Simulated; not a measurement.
# Calculations on AlNH6O3

Part 1: Relaxation

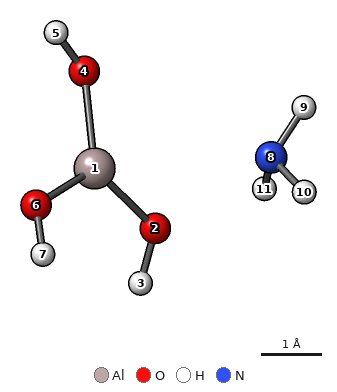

Starting structure of AlNH6O3. The picture is a ball-and-stick view, seen face on.

The run was meant to prepare an end point of a later path (reaction) calculation, from a guessed geometry; whether the relaxed structure still is that end point isn't judged here.

The calculation used RKS B3LYP-D4/def2-SVP.

Input file:
```yaml
crystal:
  periodic: [false, false, false]
  atoms:
    - { symbol: Al, position_ang: [-0.012555, -0.48417, 0.134859] }
    - { symbol: O, position_ang: [-0.262702, -0.295517, 1.861602] }
    - { symbol: H, position_ang: [-1.020665, -0.720785, 2.281315] }
    - { symbol: O, position_ang: [1.599531, -0.638453, -0.379965] }
    - { symbol: H, position_ang: [1.848595, -0.670457, -1.306946] }
    - { symbol: O, position_ang: [-1.273132, -0.754543, -0.978659] }
    - { symbol: H, position_ang: [-2.2007, -0.528319, -0.880822] }
    - { symbol: "N", position_ang: [0.121797, 2.516416, 0.905418] }
    - { symbol: H, position_ang: [1.023621, 2.989905, 0.946039] }
    - { symbol: H, position_ang: [-0.604582, 3.225659, 1.009644] }
    - { symbol: H, position_ang: [0.068392, 1.887164, 1.730416] }
basis:
  gaussian: { orbitals: def2-SVP }
hamiltonian:
  xc: b3lyp
  dispersion: d4
relax:
  f_tol: 0.03
  max_steps: 50
output:
  orbitals: {}
```

Run as
```bash
dft run input.yaml --threads 2 --pin off --max-ram 3072MiB --backend cpu --events-out ev --progress --plain --runs-dir out
```

> What does the optimiser find from here?

The energy falls by 25.0 kcal/mol in 11 accepted moves (12 points after the start). Largest force component: 0.9 eV/Å at the start, 0.019 eV/Å at the end. The line search rejected the trial step at point 10 of the run, counted from 0. The forces were under the threshold at step 9 (counted from 0), but the run went on from there. H10 moves most after the best rigid fit: 0.96 Å. By element the largest moves are H 0.96 Å, O 0.93 Å, Al 0.62 Å, N 0.48 Å. Among the contacts that change: Al1–N8 3.101 → 2.021 Å, Al1–O4 1.699 → 1.732 Å, Al1–O2 1.755 → 1.733 Å, N8–H11 1.039 → 1.022 Å. New bonds form, among them: Al1–N8 (3.10 → 2.02 Å). Among the angles between lasting bonds that change: Al1–O6–H7 127.7° → 121.3°, O2–Al1–O6 123.7° → 118.2°, O4–Al1–O6 119.3° → 116.7°. Among other motions, groups turn about Al1–O2 by about 95°, Al1–O6 by about 50°, Al1–O4 by about 50°. Cost: 62 s on 2 threads of Intel(R) Xeon(R) Platinum 8259CL CPU @ 2.50GHz (Skylake/Cascade Lake) (shared host), peak memory 0.24 GiB.

The structure at the end:

```xyz
11

Al   -0.1031    0.0905    0.3593
O    -0.5951   -0.4676    1.9248
H    -0.2565   -1.2864    2.2959
O     1.5303   -0.2033   -0.1376
H     1.7242   -0.6575   -0.9615
O    -1.2965    0.1665   -0.8940
H    -2.1254   -0.3140   -0.8239
N     0.0752    2.0483    0.8270
H     1.0363    2.3494    0.6540
H    -0.5585    2.6171    0.2629
H    -0.1433    2.1841    1.8160
```

The end point in the same view:

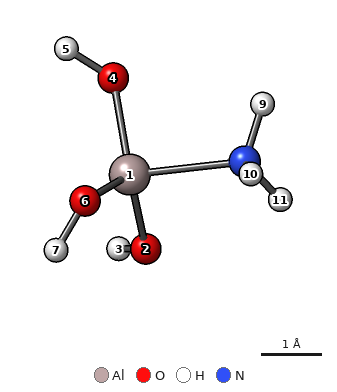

Limits of the set-up: the start holds two separate molecules, 2.2 Å apart at their closest, whose relative position is a soft coordinate.

Part 2: Relaxation

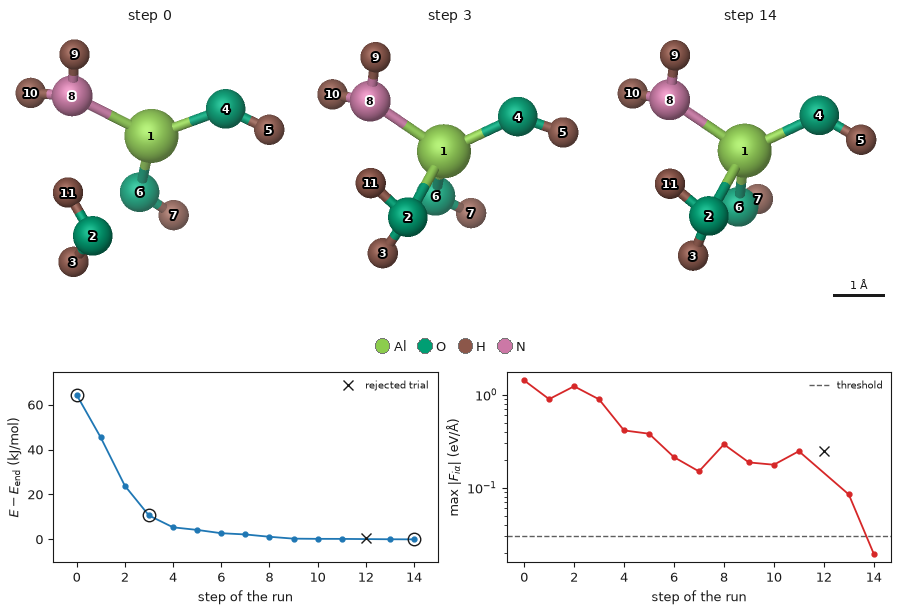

Frames of a relaxation of AlNH$_{6}$O$_{3}$, marked on the history of the run. A ball-and-stick model, seen at a tilt.

The run was meant to prepare an end point of a later path (reaction) calculation, from a guessed geometry; whether the relaxed structure still is that end point isn't judged here.

These are results of an electronic-structure code, RKS B3LYP-D4/def2-SVP, not measurements.

The input:
```yaml
crystal:
  periodic: [false, false, false]
  atoms:
    - { symbol: Al, position_ang: [0.08631, 0.518198, -0.299557] }
    - { symbol: O, position_ang: [-0.193857, -0.137488, 2.578512] }
    - { symbol: H, position_ang: [-1.156439, -0.21638, 2.500207] }
    - { symbol: O, position_ang: [1.55217, -0.144947, -0.840622] }
    - { symbol: H, position_ang: [1.746286, -1.044572, -1.110125] }
    - { symbol: O, position_ang: [-1.49098, -0.075926, -0.553556] }
    - { symbol: H, position_ang: [-1.746581, -0.856542, -1.050009] }
    - { symbol: "N", position_ang: [0.153794, 2.166005, 0.579277] }
    - { symbol: H, position_ang: [1.018464, 2.700106, 0.594402] }
    - { symbol: H, position_ang: [-0.641301, 2.79845, 0.546645] }
    - { symbol: H, position_ang: [-0.040267, 0.819997, 2.377726] }
basis:
  gaussian: { orbitals: def2-SVP }
hamiltonian:
  xc: b3lyp
  dispersion: d4
relax:
  f_tol: 0.03
  max_steps: 50
```

Command:
```bash
dft run input.yaml --threads 2 --pin off --max-ram 3072MiB --backend cpu --events-out ev --progress --plain --runs-dir out
```

> What happens along the run?

After 13 accepted moves (14 points after the start) the energy has fallen by 64.4 kJ/mol. Largest force component: 1.4 eV/Å at the start, 0.02 eV/Å at the end. The line search rejected the trial step at point 12 of the run, counted from 0. O2 moves most after the best rigid fit: 0.58 Å. Largest moves by element: O 0.58 Å, H 0.47 Å, Al 0.41 Å, N 0.09 Å. Some distances before and after: Al1–O2 2.965 → 1.991 Å, Al1–H11 2.697 → 2.137 Å, Al1–N8 1.869 → 1.835 Å, Al1–O6 1.705 → 1.730 Å. New bonds form, among them: Al1–O2 (2.97 → 1.99 Å). Bond angles that change, for instance: Al1–O4–H5 129.1° → 123.9°, H3–O2–H11 102.5° → 107.2°, O4–Al1–O6 128.0° → 123.6°. Among other motions, groups turn about Al1–O6 by about 60°. Cost: 66 s on 2 threads of Intel(R) Xeon(R) Platinum 8259CL CPU @ 2.50GHz (Skylake/Cascade Lake), on a shared host, peak memory 0.24 GiB. From step 0 to 3: O2 moves most (0.59 Å), energy −53.8 kJ/mol. From step 3 to 14: H7 moves most (0.42 Å), energy −10.6 kJ/mol.

```json
{"step": "0", "E − E(0), kJ/mol": "0.00", "largest force component, eV/Å": "1.4276", "note": ""}
{"step": "1", "E − E(0), kJ/mol": "-19.00", "largest force component, eV/Å": "0.8979", "note": ""}
{"step": "2", "E − E(0), kJ/mol": "-40.51", "largest force component, eV/Å": "1.2345", "note": ""}
{"step": "3", "E − E(0), kJ/mol": "-53.76", "largest force component, eV/Å": "0.8939", "note": ""}
{"step": "4", "E − E(0), kJ/mol": "-59.05", "largest force component, eV/Å": "0.4140", "note": ""}
{"step": "5", "E − E(0), kJ/mol": "-60.20", "largest force component, eV/Å": "0.3817", "note": ""}
{"step": "6", "E − E(0), kJ/mol": "-61.67", "largest force component, eV/Å": "0.2137", "note": ""}
{"step": "7", "E − E(0), kJ/mol": "-62.22", "largest force component, eV/Å": "0.1502", "note": ""}
{"step": "8", "E − E(0), kJ/mol": "-63.26", "largest force component, eV/Å": "0.2932", "note": ""}
{"step": "9", "E − E(0), kJ/mol": "-64.09", "largest force component, eV/Å": "0.1875", "note": ""}
{"step": "10", "E − E(0), kJ/mol": "-64.18", "largest force component, eV/Å": "0.1771", "note": ""}
{"step": "11", "E − E(0), kJ/mol": "-64.20", "largest force component, eV/Å": "0.2475", "note": ""}
{"step": "12", "E − E(0), kJ/mol": "-63.99", "largest force component, eV/Å": "0.2513", "note": "rejected"}
{"step": "13", "E − E(0), kJ/mol": "-64.36", "largest force component, eV/Å": "0.0848", "note": ""}
{"step": "14", "E − E(0), kJ/mol": "-64.41", "largest force component, eV/Å": "0.0195", "note": ""}
```

Limits of the set-up: the start holds two separate molecules, 2.3 Å apart at their closest, whose relative position is a soft coordinate.

Part 3: Path

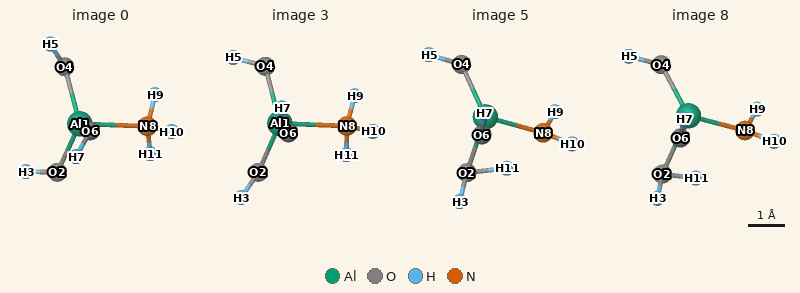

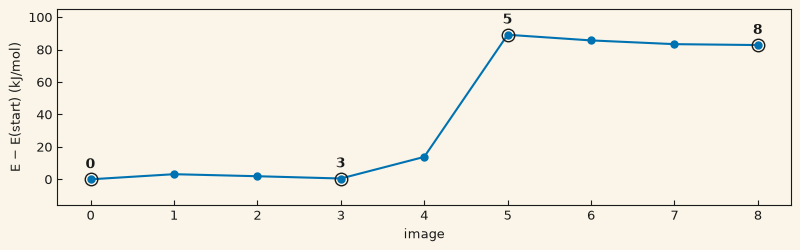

A nudged-elastic-band calculation for AlNH$_{6}$O$_{3}$. Images are numbered from 0 (start) to 8 (end). Style: ball-and-stick. Shown at a tilt.

Method: RKS B3LYP-D4/def2-SVP. Run with 7 movable images; climbing image; force threshold 0.05 eV/Å; iteration limit 41; starting path through a guess of the saddle point.

**What happens along the path, and what is the barrier?**

The path has more than one stage, and so few images may leave a stage unresolved. Breaking: N8–H11 (1.02 → 1.45 at the top → 1.95 Å). Forming: O2–H11 (2.69 → 1.14 at the top → 1.00 Å). The energy climbs by 89.2 kJ/mol to image 5 and then falls by 6.3 kJ/mol, so the end point sits at +82.8 kJ/mol. The band converged in 23 iterations. The largest component of the band force went from 27 to 0.039 eV/Å. The climbing image converged on the top of the path. Its vibrational analysis gives one imaginary mode (773i cm⁻¹), as a transition state must have.

Cost: 11 min on 2 threads of Intel(R) Xeon(R) Platinum 8259CL CPU @ 2.50GHz (Skylake/Cascade Lake), with other jobs on the host, peak memory 0.26 GiB.
